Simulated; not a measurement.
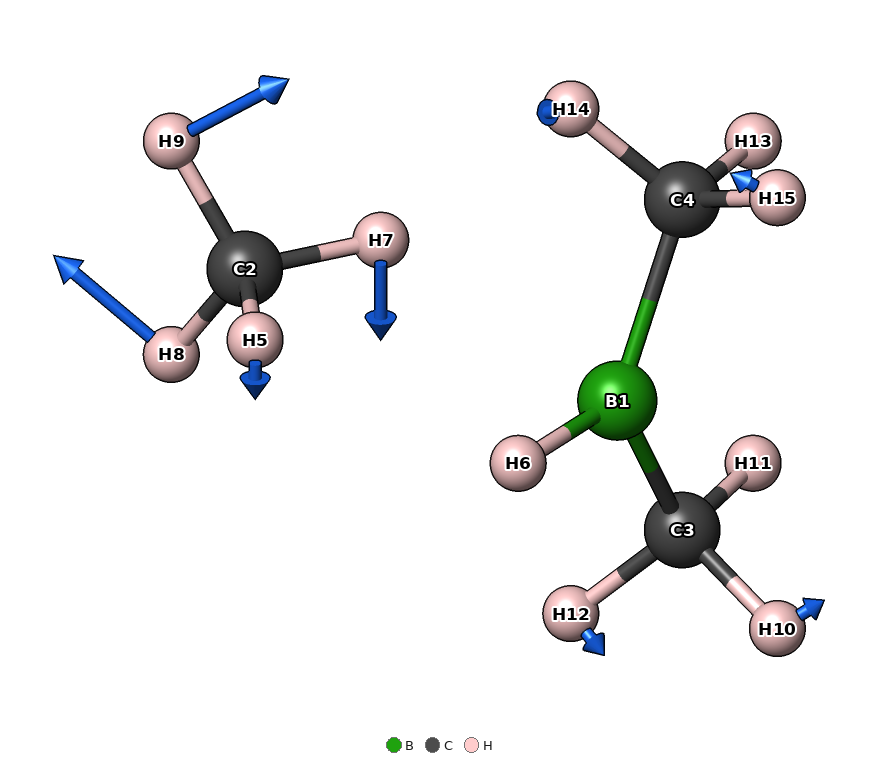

The arrows show one normal mode. Harmonic vibrations computed with RKS PBE0-D4/def2-TZVP at a stationary point of the same level. It is a saddle point of order 1.

At what wavenumber does it lie?

Answer. 44i cm⁻¹; it is mode 1 of 39 counted from the lowest.

A run of the PBE0-D4/def2-TZVP vibrational analysis behind this (15 atoms in its input) took 2.4 min (wall time) on 4 threads of Arm Neoverse V2. The host was shared, and the program was a development build.
